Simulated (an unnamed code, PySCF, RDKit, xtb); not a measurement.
# BSiH4S+: from the formula to a structure

Given the formula BSiH4S+ (charge +1) and nothing else, which arrangement of the atoms is the most stable in the gas at 298.15 K, and what are its properties?

Plan: many cheap relaxations first (GFN2-xTB), then density-functional screening, relaxation at PBE0-D3(BJ)/pcseg-1, vibrations and a final energy. The numbers are computed, not measured.

10 further runs of the same task are left out: 10 set aside as unsound or not needed.

**1. Drawing up candidates**

A program enumerates the bonding patterns with one Lewis structure each (two rings at most, one unusual centre or charged pair), with their diastereomers. O–O, O–halogen and N–halogen bonds and N–N–N chains are not drawn. That gives 19 candidates.

c019 B[SH]=[SiH+]; c046 B[Si][SH2+] (triplet); c192 B[S+]=[SiH2]; c260 [SiH2]=B[SH2+]; c294 [BH3-][S+]=[SiH+]; c432 B[Si][SH2+]; c435 B=[SH][SiH2+]; c471 [SiH2+]BS; c536 [BH+][SiH2]S; c546 [SiH3]B=[SH+]; c563 [SiH]B[SH2+]; c663 [B+]=[SH][SiH3]; c711 [SiH]B[SH2+] (triplet); c713 B1[SiH2][SH+]1; c746 [BH3-][Si+]=[SH+]; c826 B[SiH]=[SH+]; c917 B=[S+][SiH3]; c944 B=[SiH][SH2+]; c976 [BH2-]1[SiH+][SH+]1.

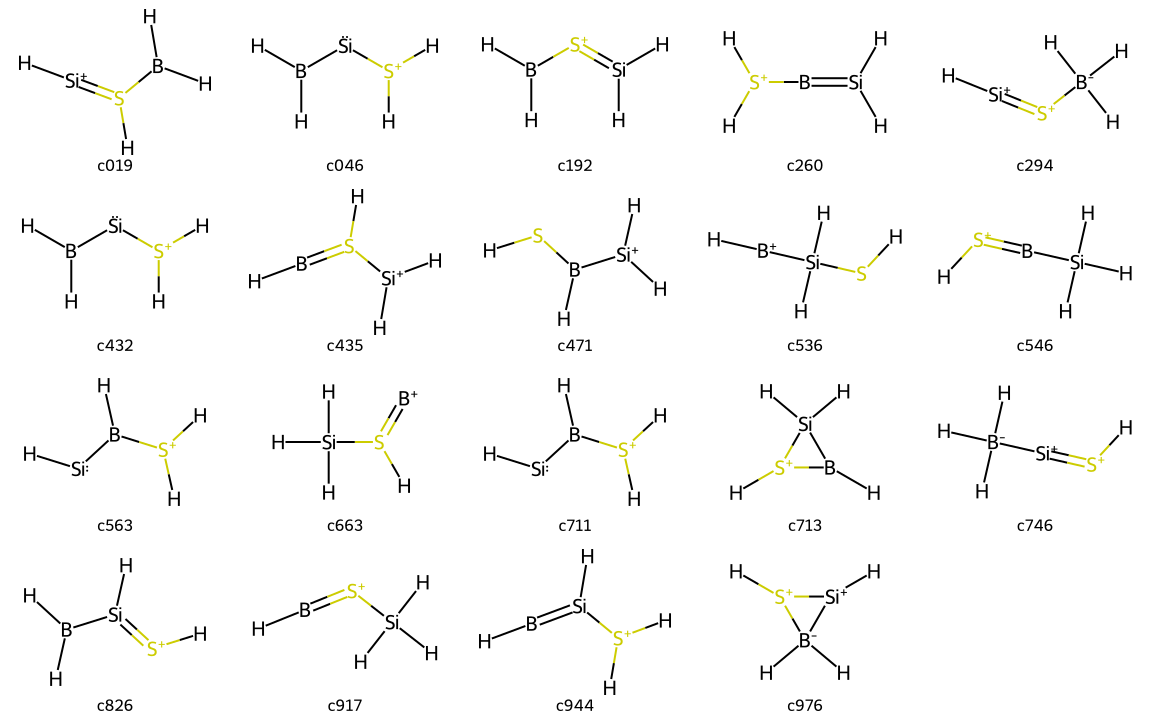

Structural formulas of the candidates.

Candidates are built by distance geometry, with a force field where one applies, in up to four conformers (letters a to d). 6 starts with atoms placed at random are added, to find patterns that the rules miss.

**2. Search with GFN2-xTB**

All 27 starts are relaxed the same way. One of them, c536a (enumerated, embedded by distance geometry), in full:

Input file start.xyz:

```xyz
7
c536a
B     -2.335515    -0.246851    -0.211366
S     -0.109220    -2.424471     1.078910
Si    -0.899980    -0.381657     1.061817
H     -3.383867    -0.597066    -0.579048
H     -1.474351    -0.186936     2.422577
H      0.128749     0.616227     0.888244
H     -0.519803    -3.113913    -0.061390
```

Started as:

```sh
$ xtb start.xyz --gfn 2 --opt --chrg 1
```

What it wrote, shortened:

```text
* xtb version 6.7.1
[...]
          :  # basis functions                  28          :
[...]
          :  # electrons                        16          :
[...]
          :  Hamiltonian                  GFN2-xTB          :
[...]
          :  net charge                          1          :
          :  unpaired electrons                  0          :
[...]
   *** convergence criteria satisfied after 32 iterations ***
[...]
   *** GEOMETRY OPTIMIZATION CONVERGED AFTER 31 ITERATIONS ***
[...]
   *** convergence criteria satisfied after 3 iterations ***
[...]
         ::                     SUMMARY                     ::
         :::::::::::::::::::::::::::::::::::::::::::::::::::::
         :: total energy              -7.815080743783 Eh    ::
         :: gradient norm              0.000572170946 Eh/a0 ::
         :: HOMO-LUMO gap              2.824156242111 eV    ::
         ::.................................................::
         :: SCC energy                -7.875650580846 Eh    ::
         :: -> isotropic ES            0.125820854502 Eh    ::
         :: -> anisotropic ES         -0.008110626789 Eh    ::
         :: -> anisotropic XC         -0.010492282541 Eh    ::
         :: -> dispersion             -0.003109292855 Eh    ::
         :: repulsion energy           0.060569837063 Eh    ::
         :: add. restraining           0.000000000000 Eh    ::
         :: total charge               1.000000000000 e     ::
         :::::::::::::::::::::::::::::::::::::::::::::::::::::
[...]
         8        2.0000           -0.5933708             -16.1464 (HOMO)
         9                         -0.4895850             -13.3223 (LUMO)
[...]
          | TOTAL ENERGY               -7.815080743783 Eh   |
          | GRADIENT NORM               0.000572170946 Eh/α |
          | HOMO-LUMO GAP               2.824156242111 eV   |
           -------------------------------------------------
[...]
```

**3. The minima found**

27 of the 27 relaxations converged; 4 ended on a minimum already found. 23 distinct structures remain, the lowest 22 here:

| label | start | SMILES after | spin | energy (kcal/mol) | note |
| --- | --- | --- | --- | --- | --- |
| c192a | drawn | B[S+]=[SiH2] | singlet | 0.0 |  |
| c917a | drawn | B=[S+][SiH3] | singlet | 6.1 |  |
| c713a | drawn and random | [SiH2+]BS | singlet | 9.5 | bonds changed |
| c966 | random | [SiH2+]BS | singlet | 11.5 |  |
| c471a | drawn | [SiH2+]BS | singlet | 11.7 |  |
| c976a | drawn | [BH2]1[SiH][SH]1 ‡ | singlet | 17.5 |  |
| c746a | drawn | [BH3][Si][SH] ‡ | singlet | 17.6 |  |
| c826a | drawn | B[SiH]=[SH+] | singlet | 18.2 |  |
| c294a | drawn | B.[SiH]#[S+] | singlet | 28.2 | fell apart |
| c393 | random | [BH2][SH][SiH] ‡ | singlet | 30.3 |  |
| c019a | drawn | [BH2][SH][SiH] ‡ | singlet | 30.4 |  |
| c708 | random | [Si][BH2][SH2] ‡ | singlet | 41.3 |  |
| c260a | drawn and random | [SiH]B[SH2+] | singlet | 46.6 | bonds changed |
| c563a | drawn | [SiH]B[SH2+] | singlet | 50.3 |  |
| c546a | drawn | [SiH3]B=[SH+] | singlet | 51.9 |  |
| c432a | drawn | B[Si][SH2+] | singlet | 52.7 |  |
| c944a | drawn | B=[SiH][SH2+] | singlet | 68.4 |  |
| c981 | random | B=[SiH][SH2+] | singlet | 69.3 |  |
| c046b | drawn | B[Si][SH2+] | triplet | 72.2 |  |
| c046a | drawn | B[Si][SH2+] | triplet | 73.1 |  |
| c711a | drawn | [SiH]B[SH2+] | triplet | 78.8 |  |
| c435a | drawn | [BH][SH].[SiH2] ‡ | singlet | 81.5 | fell apart |

‡ marks the bonded skeleton alone, with all bonds drawn single: no Lewis structure was assigned that passes a check against the bond lengths.

GFN2-xTB has no spin polarisation, so it can't rank spin states and is rough for open shells.

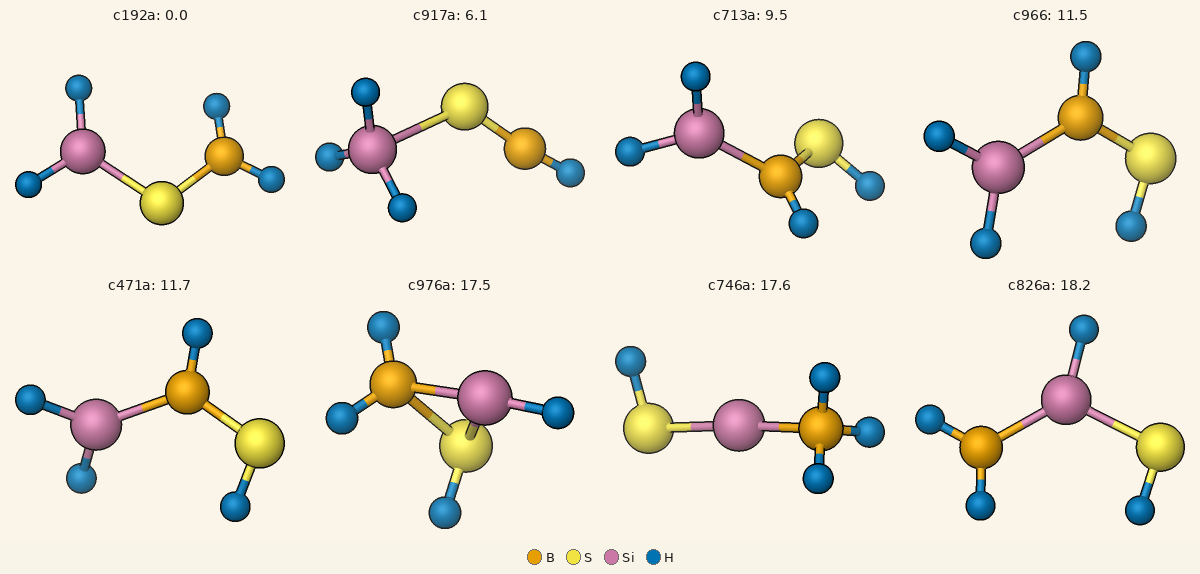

The 8 lowest minima that did not fall apart, with their GFN2-xTB energies in kcal/mol.

**4. Second filter: single points**

A choice of the minima (the low ones first, few conformers of a pattern, up to a cap) and the lowest that fell apart get a single point at r2SCAN-D4/def2-SVP on the tight-binding geometry, and one at HF/STO-3G for comparison. The lowest singlets are also tried as triplets at the same geometry (label ending in t). Within 25 kcal/mol but not screened, among others: c471a. The first, c192a:

Input file input.yaml:

```yaml
crystal:
  periodic: [false, false, false]
  atoms:
    - symbol: B
      position_ang: [-2.060393, 0.491244, 0.791393]
    - symbol: S
      position_ang: [-1.428508, -0.619854, -0.477626]
    - symbol: Si
      position_ang: [-0.488807, -2.224812, 0.479322]
    - symbol: H
      position_ang: [-2.613482, 1.434776, 0.399104]
    - symbol: H
      position_ang: [-1.913037, 0.258031, 1.921020]
    - symbol: H
      position_ang: [-0.333426, -2.401388, 1.915459]
    - symbol: H
      position_ang: [0.037033, -3.217522, -0.437545]
basis:
  gaussian: {orbitals: def2-SVP}
total_charge: 1
hamiltonian: {xc: {name: r2SCAN}, dispersion: d4}
scf: {lower_state_search: off}
output: {orbitals: {seedname: orbitals}}
```

Started as:

```sh
$ dft run input.yaml --threads 1 --pin off --max-ram 2610MiB --events-out events.jsonl --progress --plain --runs-dir runs
```

What it wrote, shortened:

```text
Warning: RAYON_NUM_THREADS=1 ignored (pool sized by the plan → 1); use --threads N
Functional definition: r2SCAN
  name "r2SCAN"
[...]
787 factors; their error is unknown
[...]
mean field -19437.70455176 eV, -714.3224669279 hartree, gradient 3.8e-6 eV, S^2 0.000000; 0 other end points of the search recorded, 0 dependent functions left out
reference -19437.70456144 eV, -714.3224672834 hartree; 19, 19 occupied and 51, 51 virtual orbitals, 787 factors
Total energy: -19437.73250582 eV, -714.3234942207 hartree
Checks for a lower state left out: stability, starts, cluster_reference, orbital_swaps, neighbouring_geometries, increment
```

Wall time 3.9 s (1 thread of Intel Xeon at 2.50GHz (Skylake/Cascade Lake), shared host); peak memory 0.11 GiB.

Relative energies in kcal/mol, each column from its lowest structure that stays in one piece:

| label | SMILES | spin | GFN2-xTB | HF/STO-3G | r2SCAN-D4/def2-SVP |
| --- | --- | --- | --- | --- | --- |
| c192a | B[S+]=[SiH2] | singlet | 0.0 | 0.0 | 0.0 |
| c917a | B=[S+][SiH3] | singlet | 6.1 | 6.9 | 1.2 |
| c713a | [SiH2+]BS | singlet | 9.5 | 9.1 | 9.0 |
| c966 | [SiH2+]BS | singlet | 11.5 | 15.1 | 11.1 |
| c826a | B[SiH]=[SH+] | singlet | 18.2 | 22.2 | 15.4 |
| c976a | [BH2]1[SiH][SH]1 ‡ | singlet | 17.5 | 42.0 | 25.4 |
| c746a | [BH3][Si][SH] ‡ | singlet | 17.6 | 65.6 | 35.0 |
| c294a | B.[SiH]#[S+] | singlet | 28.2 | 80.8 | 50.7 |
| c192at | B[S+]=[SiH2] | triplet | – | – | 81.1 |
| c713at | [SiH2+]BS | triplet | – | – | 85.6 |
| c917at | B=[S+][SiH3] | triplet | – | – | 98.4 |

‡ marks the bonded skeleton alone, with all bonds drawn single: no Lewis structure was assigned that passes a check against the bond lengths.

Measured from c192a, GFN2-xTB misplaces c746a by 17 kcal/mol against r2SCAN-D4/def2-SVP, so minima dropped on its energies alone could hide the lowest isomer.

**5. Third filter: density-functional geometries**

5 candidates are relaxed at PBE0-D3(BJ)/pcseg-1 (chosen among the lowest in one piece). The first, c192a:

Input file input.yaml:

```yaml
crystal:
  periodic: [false, false, false]
  atoms:
    - {symbol: B, position_ang: [-2.060393, 0.491244, 0.791393]}
    - {symbol: S, position_ang: [-1.428508, -0.619854, -0.477626]}
    - {symbol: Si, position_ang: [-0.488807, -2.224812, 0.479322]}
    - {symbol: H, position_ang: [-2.613482, 1.434776, 0.399104]}
    - {symbol: H, position_ang: [-1.913037, 0.258031, 1.921020]}
    - {symbol: H, position_ang: [-0.333426, -2.401388, 1.915459]}
    - {symbol: H, position_ang: [0.037033, -3.217522, -0.437545]}
basis:
  gaussian: {orbitals: pcseg-1.json}
hamiltonian: {xc: {name: PBE0}, dispersion: d3bj}
total_charge: 1
relax: {f_tol: 0.003}
scf: {lower_state_search: "off"}
```

The basis set pcseg-1 is read from a file made from the Basis Set Exchange's data (not shown).

Started as:

```sh
$ dft run input.yaml --threads 1 --pin off --max-ram 2610MiB --events-out events.jsonl --progress --plain --runs-dir runs
```

What it wrote, shortened:

```text
Warning: RAYON_NUM_THREADS=1 ignored (pool sized by the plan → 1); use --threads N
[...]
Functional definition: PBE0
  name "PBE0"
[...]
756 factors; integrals over basis functions are off by at most 3.0e-4 eV
[...]
mean field -19436.90531169 eV, -714.2930953970 hartree, gradient 5.2e-6 eV, S^2 0.000000; 0 other end points of the search recorded, 0 dependent functions left out
[...]
Atom 3 at    -2.592358     1.402802     0.478385 Å, force     0.000186    -0.000019    -0.001143 eV/Å
Atom 4 at    -1.792898     0.083518     1.938349 Å, force     0.000314    -0.000308    -0.000371 eV/Å
Atom 5 at    -0.500310    -2.151956     1.900374 Å, force     0.000061    -0.000349     0.000320 eV/Å
Atom 6 at     0.076734    -3.247046    -0.365248 Å, force    -0.000002     0.000019     0.000010 eV/Å
Dipole moment:     0.287710    -0.480388     0.400652 e Å
Checks for a lower state left out: stability, starts, cluster_reference, orbital_swaps, neighbouring_geometries, increment
```

It took 36 s on 1 thread of Intel Xeon at 2.50GHz (Skylake/Cascade Lake), shared host; peak memory 0.14 GiB.

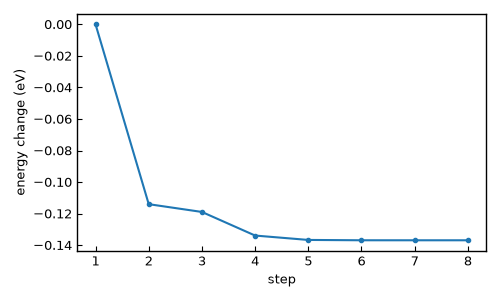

Energy along the run, all evaluated steps.

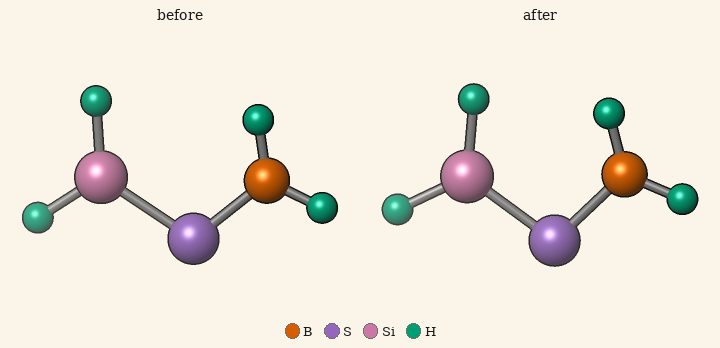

Before and after, at one scale.

After the run. Bond lengths: B1–S2 1.857 Å, S2–Si3 2.043 Å, B1–H4 1.188 Å, B1–H5 1.192 Å, Si3–H6 1.480 Å, Si3–H7 1.479 Å. Angles: B1–S2–Si3 100.3°, S2–B1–H4 113.7°, S2–B1–H5 119.9°, S2–Si3–H6 120.6°, S2–Si3–H7 117.9°, H4–B1–H5 126.4°, H6–Si3–H7 121.5°.

**6. Ranking at PBE0-D3(BJ)/pcseg-1**

| label | spin | r2SCAN-D4/def2-SVP (kcal/mol) | PBE0-D3(BJ)/pcseg-1, relaxed (kcal/mol) | time | note |
| --- | --- | --- | --- | --- | --- |
| c917a | singlet | 1.2 | 0.0 | 88 s | rearranged to [H]1[BH][S][SiH2]1 ‡ |
| c192a | singlet | 0.0 | 10.4 | 36 s |  |
| c713a | singlet | 9.0 | 21.0 | 38 s |  |
| c826a | singlet | 15.4 | 22.4 | 2.3 min |  |
| c966 | singlet | 11.1 | 23.9 | 26 s |  |

‡ marks the bonded skeleton alone, with all bonds drawn single: no Lewis structure was assigned that passes a check against the bond lengths.

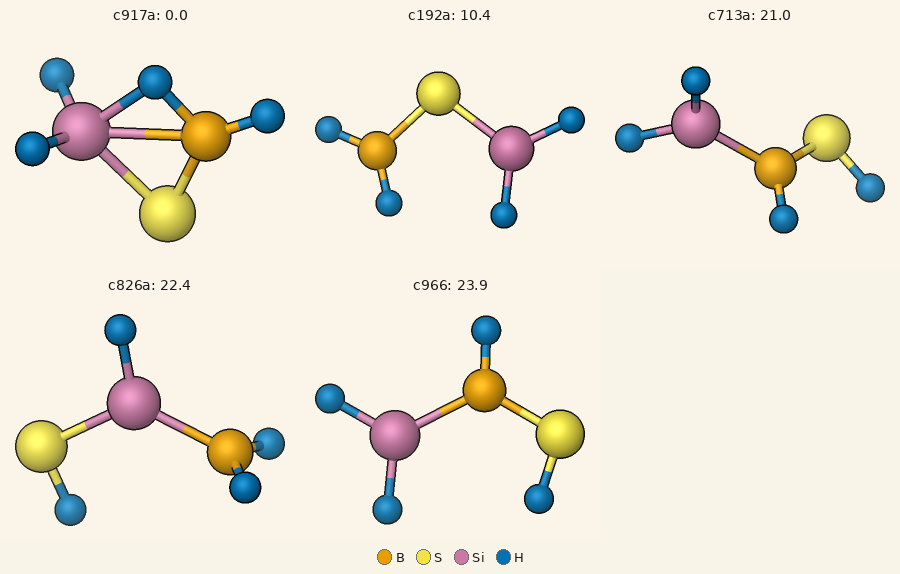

The relaxed structures, with energies at PBE0-D3(BJ)/pcseg-1 in kcal/mol.

**7. Vibrations and thermal terms**

The lowest few in one piece go on as finalists (c826a, c966 drop out). Harmonic vibrations at PBE0-D3(BJ)/pcseg-1 test each finalist and give the zero-point energy and the thermal terms. The first, c917a:

Input file input.yaml:

```yaml
basis:
  gaussian:
    orbitals: pcseg-1.json
crystal:
  periodic: [false, false, false]
  atoms:
    - {symbol: B, position_ang: [-1.590466, -0.981887, -0.468859]}
    - {symbol: S, position_ang: [-0.850683, 0.562356, -0.174037]}
    - {symbol: Si, position_ang: [-0.859994, -0.662054, 1.556456]}
    - {symbol: H, position_ang: [-2.099479, -1.556028, -1.374850]}
    - {symbol: H, position_ang: [-1.907625, -0.410914, 2.566202]}
    - {symbol: H, position_ang: [0.385237, -1.380998, 1.892182]}
    - {symbol: H, position_ang: [-1.630521, -1.803823, 0.578023]}
phonons: {}
total_charge: 1
hamiltonian:
  xc: {name: PBE0}
  dispersion: d3bj
scf:
  lower_state_search: "off"
```

The basis set pcseg-1 is read from a file made from the Basis Set Exchange's data (not shown).

Started as:

```sh
$ dft run input.yaml --threads 1 --pin off --max-ram 2610MiB --events-out events.jsonl --progress --plain --runs-dir runs
```

What it wrote, shortened:

```text
Warning: RAYON_NUM_THREADS=1 ignored (pool sized by the plan → 1); use --threads N
[... 2 set-up lines as earlier in the session ...]
[...]
761 factors; integrals over basis functions are off by at most 2.0e-4 eV
[...]
mean field -19437.49661661 eV, -714.3148254519 hartree, gradient 1.6e-6 eV, S^2 0.000000; 0 other end points of the search recorded, 0 dependent functions left out
[...]
Atom 5 at     0.385237    -1.380998     1.892182 Å, force     0.000242     0.000261     0.000328 eV/Å
Atom 6 at    -1.630521    -1.803823     0.578023 Å, force    -0.000167     0.000542    -0.001238 eV/Å
Dipole moment:    -0.091393    -0.459603     0.350551 e Å
Vibrations: 456.23 504.59 535.51 583.21 608.79 626.21 811.82 848.61 906.76 962.24 1559.87 1910.89 2323.45 2370.19 2802.53 cm⁻¹, zero-point energy 1.104135 eV
Checks for a lower state left out: stability, starts, cluster_reference, orbital_swaps, neighbouring_geometries, increment
```

It took 2.5 min on 1 thread of Intel Xeon at 2.50GHz (Skylake/Cascade Lake), shared host; peak memory 0.15 GiB.

**8. Thermal terms of the finalists**

At 298.15 K and 1 atm, ideal gas, rigid rotor and harmonic oscillator:

| label | SMILES | spin | point group | lowest mode (cm⁻¹) | zero-point (kcal/mol) | G − E (kcal/mol) |
| --- | --- | --- | --- | --- | --- | --- |
| c917a | [H]1[BH][S][SiH2]1 ‡ | singlet | Cs | 456 | 25.5 | 8.7 |
| c192a | B[S+]=[SiH2] | singlet | Cs | 203 | 24.9 | 7.5 |
| c713a | [SiH2+]BS | singlet | Cs | 121 | 24.0 | 6.2 |

‡ marks the bonded skeleton alone, with all bonds drawn single: no Lewis structure was assigned that passes a check against the bond lengths.

**9. Energies at the top level**

Each finalist gets a single point at CCSD(T)/def2-TZVP.

c917a, CCSD(T)/def2-TZVP:

input.yaml: that of step 7 with these lines changed.

```diff
@@ -2,3 +2,3 @@
   gaussian:
-    orbitals: pcseg-1.json
+    orbitals: def2-TZVP
 crystal:
@@ -13,8 +13,5 @@
     - {symbol: H, position_ang: [-1.630521, -1.803823, 0.578023]}
-phonons: {}
 total_charge: 1
-hamiltonian:
-  xc: {name: PBE0}
-  dispersion: d3bj
-scf:
-  lower_state_search: "off"
+correlation:
+  method: ccsd_t
+  frozen_orbitals: {H: 0, S: 5, B: 1, Si: 5}
```

Started as:

```sh
$ dft run input.yaml --threads 1 --pin off --max-ram 2610MiB --events-out events.jsonl --progress --plain --runs-dir runs
```

What it wrote, shortened:

```text
Warning: RAYON_NUM_THREADS=1 ignored (pool sized by the plan → 1); use --threads N
Functional definition: HF
  name "HF"
[...]
832 factors; integrals over basis functions are off by at most 9.6e-4 eV
[...]
mean field -19408.49542824 eV, -713.2490514372 hartree, gradient 2.3e-6 eV, S^2 0.000000; 0 other end points of the search recorded, 0 dependent functions left out
11 core orbitals not correlated: weight in the atoms' cores, before any rotation towards them, 1.000 or more for the frozen orbitals, at most 0.000 for the correlated occupied ones
reference -19408.49542824 eV, -713.2490514372 hartree; 8, 8 occupied and 110, 110 virtual orbitals, 832 factors
second order -10.08054991 eV of doubles, -0.00000000 eV of singles
cycle   1  -10.85578324 eV  change   -7.8e-1 eV  update   8.8e-2
[...]
cycle  10  -11.28114173 eV  change    1.1e-5 eV  update   8.7e-6
perturbative correction -0.53273653 eV, -0.0195777064 hartree
Total energy: -19420.30930650 eV, -713.6832034554 hartree
```

Wall time 20 s (1 thread of Intel Xeon at 2.50GHz (Skylake/Cascade Lake), shared host); peak memory 0.59 GiB.

**10. c192a at CCSD(T)/def2-TZVP**

Input file input.yaml:

```yaml
crystal:
  periodic: [false, false, false]
  atoms:
    - {symbol: B, position_ang: [-2.015688, 0.420893, 0.817345]}
    - {symbol: S, position_ang: [-1.440490, -0.633304, -0.598780]}
    - {symbol: Si, position_ang: [-0.535609, -2.154432, 0.420702]}
    - {symbol: H, position_ang: [-2.592358, 1.402802, 0.478385]}
    - {symbol: H, position_ang: [-1.792898, 0.083518, 1.938349]}
    - {symbol: H, position_ang: [-0.500310, -2.151956, 1.900374]}
    - {symbol: H, position_ang: [0.076734, -3.247046, -0.365248]}
basis:
  gaussian: {orbitals: def2-TZVP}
total_charge: 1
correlation: {method: ccsd_t, frozen_orbitals: {H: 0, S: 5, B: 1, Si: 5}}
```

Started as:

```sh
$ dft run input.yaml --threads 1 --pin off --max-ram 2610MiB --events-out events.jsonl --progress --plain --runs-dir runs
```

What it wrote, shortened:

```text
Warning: RAYON_NUM_THREADS=1 ignored (pool sized by the plan → 1); use --threads N
[... 2 set-up lines as earlier in the session ...]
[...]
837 factors; integrals over basis functions are off by at most 1.4e-3 eV
[...]
mean field -19408.46350011 eV, -713.2478781002 hartree, gradient 2.5e-6 eV, S^2 0.000000; 0 other end points of the search recorded, 0 dependent functions left out
11 core orbitals not correlated: weight in the atoms' cores, before any rotation towards them, 1.000 or more for the frozen orbitals, at most 0.000 for the correlated occupied ones
reference -19408.46350011 eV, -713.2478781002 hartree; 8, 8 occupied and 110, 110 virtual orbitals, 837 factors
second order -9.68174517 eV of doubles, -0.00000000 eV of singles
cycle   1  -10.54839107 eV  change   -8.7e-1 eV  update   8.4e-2
[...]
cycle  10  -10.96409844 eV  change    1.7e-5 eV  update   1.7e-5
perturbative correction -0.47843413 eV, -0.0175821300 hartree
Total energy: -19419.90603268 eV, -713.6683834161 hartree
```

It took 20 s on 1 thread of Intel Xeon at 2.50GHz (Skylake/Cascade Lake), shared host; peak memory 0.59 GiB.

[end of part 1 of 2]
